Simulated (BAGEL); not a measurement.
# BNH6O (SMILES [NH3+][BH2-]O): HF/STO-3G (density fitting with qzvpp-jkfit)

Aim: the energy change on altering one bond length of BNH6O at HF/STO-3G (density fitting with qzvpp-jkfit), from 2 runs. 

Program for the calculation: BAGEL 1.2.2.

3 further runs of the same task are left out: 3 that didn't finish.

## 1. The system as given

BNH6O: 9 atoms, total charge 0, spin state singlet. SMILES: `[NH3+][BH2-]O`. The coordinates come from a GFN2-xTB relaxation. This is one conformer, not always the lowest.

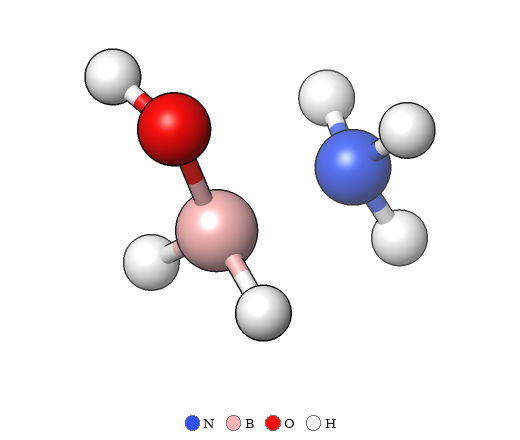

The structure, seen from a chosen angle (nitrogen blue, boron pink, oxygen red, hydrogen white).

## 2. A single-point energy at HF/STO-3G (density fitting with qzvpp-jkfit)

Contents of calc.json:

```json
{ "bagel" : [

{
  "title" : "molecule",
  "basis" : "sto-3g",
  "df_basis" : "qzvpp-jkfit",
  "angstrom" : true,
  "geometry" : [
    { "atom" : "N", "xyz" : [      -0.594820,       0.588420,      -0.642590 ] },
    { "atom" : "B", "xyz" : [       0.419800,      -0.664420,       0.134950 ] },
    { "atom" : "O", "xyz" : [       1.082380,       0.030930,       1.163530 ] },
    { "atom" : "H", "xyz" : [      -0.993350,       0.223030,      -1.497480 ] },
    { "atom" : "H", "xyz" : [       0.043730,       1.349630,      -0.837240 ] },
    { "atom" : "H", "xyz" : [      -1.321570,       0.896120,      -0.008140 ] },
    { "atom" : "H", "xyz" : [       1.148200,      -0.953250,      -0.755160 ] },
    { "atom" : "H", "xyz" : [      -0.393550,      -1.480850,       0.449290 ] },
    { "atom" : "H", "xyz" : [       0.609180,       0.010380,       1.992840 ] }
  ]
},

{ "title" : "hf" },

{ "title" : "print", "file" : "orbitals.molden", "orbitals" : true }

]}
```

Started as:

```console
BAGEL_NUM_THREADS=1 BAGEL calc.json > calc.out
```

Output:

```text
* using 1 threads per process

  ===============================================================
  ===============================================================

  *** Geometry ***

  { "atom" : "N", "xyz" : [     -1.124047,      1.111953,     -1.214319 ] },
  { "atom" : "B", "xyz" : [      0.793307,     -1.255572,      0.255019 ] },
  { "atom" : "O", "xyz" : [      2.045402,      0.058449,      2.198753 ] },
  { "atom" : "H", "xyz" : [     -1.877159,      0.421466,     -2.829827 ] },
  { "atom" : "H", "xyz" : [      0.082638,      2.550431,     -1.582154 ] },
  { "atom" : "H", "xyz" : [     -2.497405,      1.693421,     -0.015382 ] },
  { "atom" : "H", "xyz" : [      2.169784,     -1.801381,     -1.427046 ] },
  { "atom" : "H", "xyz" : [     -0.743702,     -2.798401,      0.849035 ] },
  { "atom" : "H", "xyz" : [      1.151183,      0.019615,      3.765922 ] },

  Number of auxiliary basis functions:      337

  Since a DF basis is specified, we compute 2- and 3-index integrals:
    o Being stored without compression. Storage requirement is 0.001 GB

  Number of basis functions:       21
  Number of electrons      :       26

    * METHOD: MOLECULE                             0.07

  *** RHF ***

  === Nuclear Repulsion ===
    77.6512448939

      * DIIS with orbital gradients will be used.

  === RHF iteration (sto-3g) ===
      0       -155.40287950          0.02039149           0.00
      1       -155.46354082          0.00522498           0.00
      2       -155.46744513          0.00133248           0.00
      3       -155.46779615          0.00017616           0.00
      4       -155.46780191          0.00004795           0.00
      5       -155.46780241          0.00000948           0.00
      6       -155.46780243          0.00000210           0.00
      7       -155.46780243          0.00000043           0.00
      8       -155.46780243          0.00000009           0.00
      9       -155.46780243          0.00000003           0.00
     10       -155.46780243          0.00000001           0.00
    * SCF iteration converged.

    * Permanent dipole moment:
           (    1.507987,    -1.258271,     0.666466) a.u.

    * METHOD: HF                                   0.09

    * METHOD: PRINT                                0.00

  ===============================================================
```

It took 0.28 s on 1 thread of Arm Neoverse V1, shared host.

## 3. The distorted shape, same level

Contents of calc.json:

```json
{ "bagel" : [

{
  "title" : "molecule",
  "basis" : "sto-3g",
  "df_basis" : "qzvpp-jkfit",
  "angstrom" : "true",
  "geometry" : [
    { "atom" : "N", "xyz" : [   -0.746985,    0.776312,   -0.759200 ] },
    { "atom" : "B", "xyz" : [    0.419800,   -0.664420,    0.134950 ] },
    { "atom" : "O", "xyz" : [    1.082380,    0.030930,    1.163530 ] },
    { "atom" : "H", "xyz" : [   -1.145515,    0.410922,   -1.614090 ] },
    { "atom" : "H", "xyz" : [   -0.108435,    1.537522,   -0.953850 ] },
    { "atom" : "H", "xyz" : [   -1.473735,    1.084012,   -0.124750 ] },
    { "atom" : "H", "xyz" : [    1.148200,   -0.953250,   -0.755160 ] },
    { "atom" : "H", "xyz" : [   -0.393550,   -1.480850,    0.449290 ] },
    { "atom" : "H", "xyz" : [    0.609180,    0.010380,    1.992840 ] }
  ]
},
{ "title" : "hf" },
{ "title" : "print", "file" : "orbitals.molden", "orbitals" : "true" }

]}
```

Started as:

```console
BAGEL_NUM_THREADS=1 BAGEL calc.json > calc.out
```

Output:

```text
* using 1 threads per process

  ===============================================================
  ===============================================================

  *** Geometry ***

  { "atom" : "N", "xyz" : [     -1.411597,      1.467017,     -1.434680 ] },
  { "atom" : "B", "xyz" : [      0.793307,     -1.255572,      0.255019 ] },
  { "atom" : "O", "xyz" : [      2.045402,      0.058449,      2.198753 ] },
  { "atom" : "H", "xyz" : [     -2.164710,      0.776530,     -3.050188 ] },
  { "atom" : "H", "xyz" : [     -0.204912,      2.905495,     -1.802515 ] },
  { "atom" : "H", "xyz" : [     -2.784956,      2.048486,     -0.235743 ] },
  { "atom" : "H", "xyz" : [      2.169784,     -1.801381,     -1.427046 ] },
  { "atom" : "H", "xyz" : [     -0.743702,     -2.798401,      0.849035 ] },
  { "atom" : "H", "xyz" : [      1.151183,      0.019615,      3.765922 ] },

  Number of auxiliary basis functions:      337

  Since a DF basis is specified, we compute 2- and 3-index integrals:
    o Being stored without compression. Storage requirement is 0.001 GB

  Number of basis functions:       21
  Number of electrons      :       26

    * METHOD: MOLECULE                             0.07

  *** RHF ***

  === Nuclear Repulsion ===
    74.1718203468

      * DIIS with orbital gradients will be used.

  === RHF iteration (sto-3g) ===
      0       -155.39551756          0.01979370           0.00
      1       -155.45164954          0.00558517           0.00
      2       -155.45588617          0.00144447           0.00
      3       -155.45630640          0.00018422           0.00
      4       -155.45631317          0.00005064           0.00
      5       -155.45631377          0.00001193           0.00
      6       -155.45631381          0.00000330           0.00
      7       -155.45631381          0.00000072           0.00
      8       -155.45631381          0.00000016           0.00
      9       -155.45631381          0.00000005           0.00
     10       -155.45631381          0.00000001           0.00
    * SCF iteration converged.

    * Permanent dipole moment:
           (    1.340299,    -1.102181,     0.482307) a.u.

    * METHOD: HF                                   0.09

    * METHOD: PRINT                                0.00

  ===============================================================
```

It took 0.28 s on 1 thread of Arm Neoverse V1, shared host.

## 4. Results

At HF/STO-3G (density fitting with qzvpp-jkfit):

| quantity | value |
| --- | --- |
| first shape: total energy | -155.46780 Eh |
| first shape: dipole moment | 5.27 D |
| first shape: HOMO energy | -8.36 eV |
| first shape: LUMO energy | 14.28 eV |
| first shape: HOMO–LUMO gap | 22.64 eV |
| distorted shape: total energy | -155.45631 Eh |
| distorted shape: dipole moment | 4.58 D |
| distorted shape: HOMO energy | -8.94 eV |
| distorted shape: LUMO energy | 11.76 eV |
| distorted shape: HOMO–LUMO gap | 20.70 eV |
| energy change with the N1–B2 bond stretched from 1.790 to 2.058 Å | 0.313 eV |

**Reading.** With the N1–B2 bond stretched from 1.790 to 2.058 Å the energy rises by 0.31 eV (7.2 kcal/mol). The first shape isn't relaxed at this level, so the change isn't measured from a minimum. The minimal basis adds a large error of its own.
